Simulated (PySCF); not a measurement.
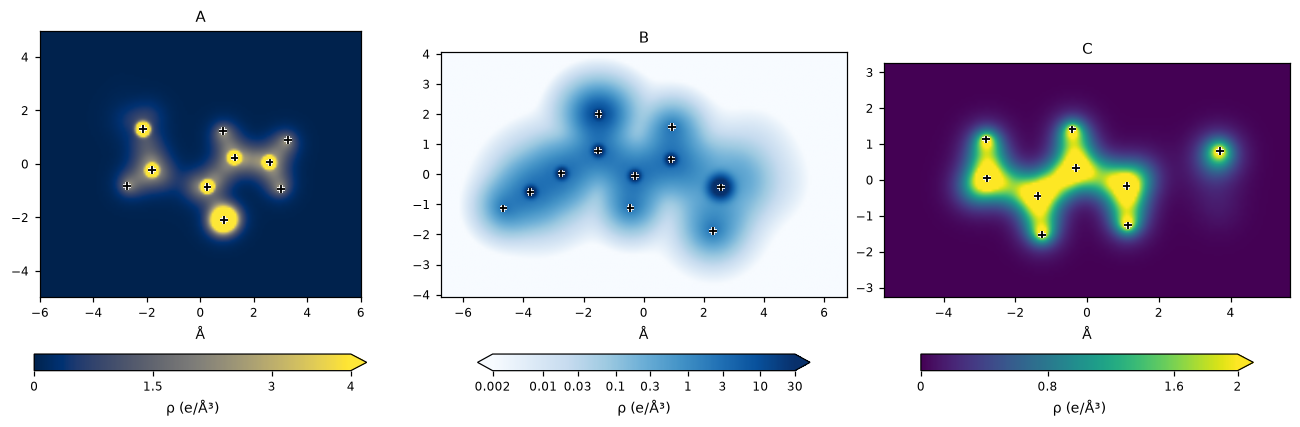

The total electron density of 3 systems, each on a plane through atoms (crosses mark nuclei in the plane).

Level of theory: PySCF 2.14.0, PBE0/pcSseg-1, SCF density, gas phase, non-relativistic.

System 1: C5H12BFO (SMILES [BH3-][O+](CF)C/C=C/C), the plane of atoms C6, C5 and H14. Geometry: GFN2-xTB.

```xyz
20

B    -2.8778    0.9360   -0.1584
O    -1.3516    0.3239   -0.5391
C    -1.3486   -1.0084   -0.8940
F    -1.5948   -1.8233    0.1751
C    -0.3425    0.6617    0.4320
C     1.0327    0.4760   -0.1286
C     1.9688   -0.2767    0.4285
C     3.3485   -0.4460   -0.1058
H    -2.6762    2.1010   -0.0841
H    -3.2011    0.4262    0.8614
H    -3.5263    0.6203   -1.0989
H    -0.3639   -1.3093   -1.2864
H    -2.1503   -1.1687   -1.6214
H    -0.4890    0.0687    1.3413
H    -0.5296    1.7133    0.6614
H     1.2310    1.0134   -1.0471
H     1.7537   -0.8097    1.3462
H     3.5478   -1.4987   -0.3022
H     4.0764   -0.1082    0.6306
H     3.4877    0.1192   -1.0234
```

System 2: C6H12B2FN, the plane of atoms F7, C6 and C8. Geometry: GFN2-xTB.

```xyz
22

B     3.2894    0.5968    0.2599
N     2.6316    0.2656   -0.9423
B     1.4398   -0.4630   -1.1662
C     0.5588   -0.9933    0.0397
C    -0.0992    0.1062    0.9143
C    -1.4598   -0.2323    0.2805
F    -2.4551   -0.4652    1.2166
C    -1.9248    0.7480   -0.7434
C    -3.1180    1.3120   -0.7645
C    -0.8527   -1.5212   -0.3023
H     4.2739    1.2306    0.2104
H     2.8530    0.2326    1.2794
H     3.0907    0.5910   -1.7831
H     1.1171   -0.6619   -2.2796
H     1.1384   -1.6994    0.6381
H     0.2496    1.1260    0.7673
H    -0.0950   -0.1260    1.9767
H    -1.1769    0.9637   -1.4945
H    -3.8566    1.0910   -0.0126
H    -3.4002    2.0136   -1.5305
H    -1.0677   -1.7065   -1.3528
H    -1.1465   -2.3887    0.2848
```

System 3: C7H10OSi, the plane of atoms C2, C3 and C5. Geometry: GFN2-xTB.

```
atom    x (Å)    y (Å)    z (Å)
   C   4.8555  -0.4888  -0.6835
   C   3.8399   0.0533  -0.3416
   C   2.6341   0.7249   0.0781
   O   2.6468   1.8304   0.5787
   C   1.4078  -0.0623  -0.1630
   C   0.2064   0.4136   0.1683
  Si  -1.4470  -0.4674  -0.0755
   C  -2.2688  -0.6642   1.6290
   C  -2.5347   0.6218  -1.1935
   H   5.7399  -0.9694  -0.9853
   H   1.5351  -1.0340  -0.6183
   H   0.2011   1.4011   0.6197
   H  -1.2140  -1.7819  -0.6958
   H  -3.2307  -1.1605   1.5432
   H  -2.4399   0.3009   2.0979
   H  -1.6541  -1.2516   2.3044
   H  -3.5054   0.1640  -1.3581
   H  -2.0763   0.7815  -2.1650
   H  -2.7053   1.5976  -0.7471
```

Question: Which map belongs to which system?

Answer: Panel A is system 2, C6H12B2FN: the plane holds B, C, F and H. C–C (1.32 Å): the density is about 2.3 e/Å³ at the midpoint. Panel B is system 3, C7H10OSi: the plane holds C, O, Si and H. C–C (1.20 Å): ρ is about 2.7 e/Å³ halfway. Panel C is system 1, C5H12BFO: the plane holds C and H. C–C (1.32 Å): ρ is about 2.3 e/Å³ halfway.

Cost: 3 timed runs behind this (PBE0/pcSseg-1 NMR shielding; inputs of 19 to 22 atoms) took 63 s to 2.9 min of wall time each, on one thread of Intel Xeon or Intel Xeon at 2.5 GHz. The hosts were shared with other jobs, which can slow a run.
